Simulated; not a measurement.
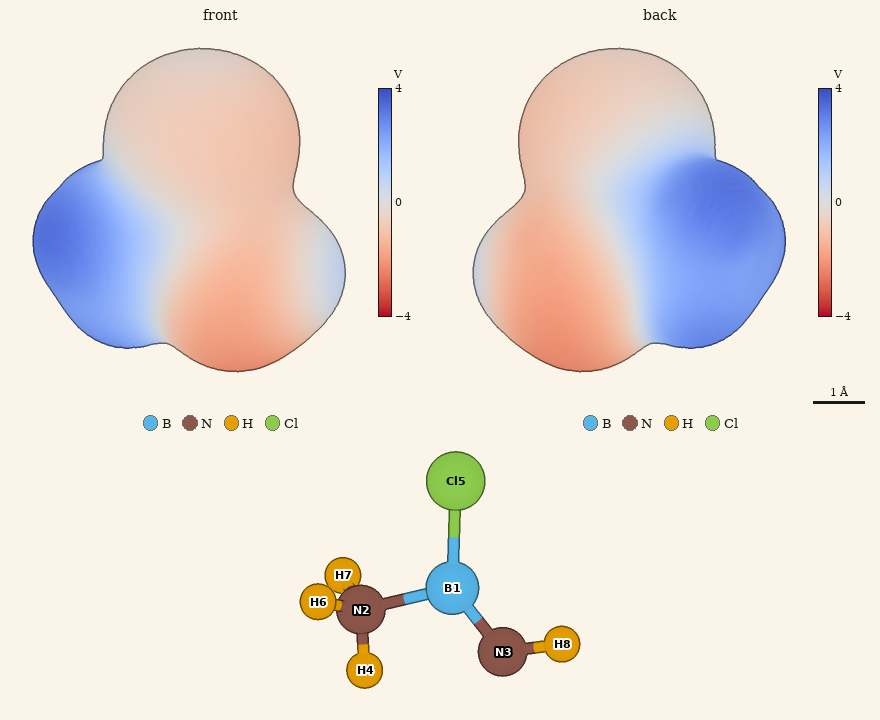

BClH$_{4}$N$_{2}$. The molecular electrostatic potential painted on the density surface at 0.002 e/bohr³, seen from the front and from behind; the colour scale runs from red (negative) to blue (positive). The bare structure is drawn below in the same view.

The product side of a reaction path; geometry: PBE0-D4/def2-TZVP.

Level of theory: RKS PBE0-D4/def2-TZVPP.

```yaml
atoms:
  - { symbol: B, position_ang: [-0.5265, -0.0315, 0.3135] }
  - { symbol: N, position_ang: [0.8074, 0.3475, -0.4854] }
  - { symbol: N, position_ang: [-0.6932, -1.3350, 0.4336] }
  - { symbol: H, position_ang: [1.2129, -0.5597, -0.7110] }
  - { symbol: Cl, position_ang: [-1.3697, 1.4901, 0.7896] }
  - { symbol: H, position_ang: [0.6199, 0.8684, -1.3383] }
  - { symbol: H, position_ang: [1.4589, 0.8924, 0.0736] }
  - { symbol: H, position_ang: [-1.5098, -1.6721, 0.9243] }
```

> Where is the surface potential most negative and most positive?

The most negative region (about −2.2 V) lies over N3, the most positive (about +3.2 V) over H6 and H7. N3 is a likely acceptor of a hydrogen bond.

Run time: the PBE0-D4/def2-TZVPP run behind this (8 atoms in its input) needed 3.1 s of wall time on 2 threads of Arm Neoverse V1. Command: `dft run in.yaml --threads 2 --pin off --events-out ev --progress --plain --max-ram 4352MiB`. The host was shared, and the program was a development build.
